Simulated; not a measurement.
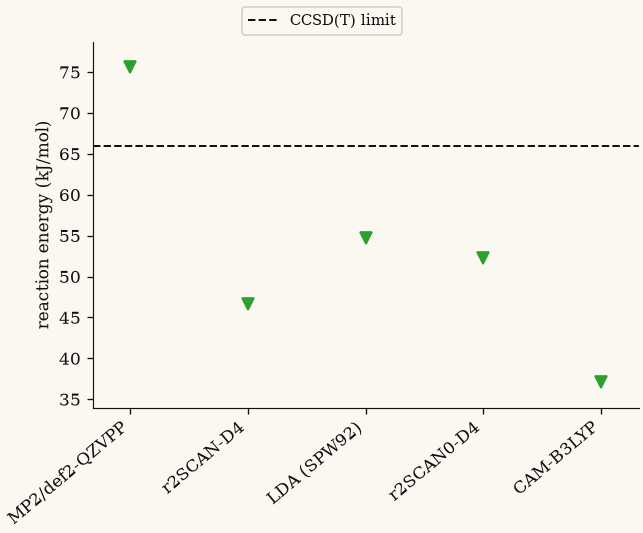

Electronic reaction energy of C₄H₉Cl (CC(C)CCl) + HF (F) → CH₂ClF (FCCl) + C₃H₈ (CCC) (SMILES in brackets) at several levels (functionals in def2-TZVPP unless a basis is named), isolated molecules at PBE0-D4 triple-zeta geometries, minima by their frequencies, no zero-point or thermal terms. The line is frozen-core CCSD(T) at the basis limit (MP2 extrapolated from triple and quadruple zeta, plus CCSD(T) less MP2 in a smaller set). No dispersion term is added to CAM-B3LYP. The distance of MP2/def2-QZVPP to the limit includes basis error. The limit lies 4.9 kJ/mol from CCSD(T)/def2-TZVPP, so the line itself is uncertain by a part of that.

**What do zero-point energy and temperature add?**

Zero-point change 4.8 kJ/mol; at 298.15 K and 1 bar the CCSD(T) limit plus thermal terms gives an enthalpy of reaction of 68.0 and a free energy of 60.2 kJ/mol (harmonic PBE0-D4 modes, ideal gas).

**What range do the values span, the line included?**

From 37.1 kJ/mol (CAM-B3LYP) to 75.6 kJ/mol (MP2/def2-QZVPP).

Note: one conformer of each flexible molecule.
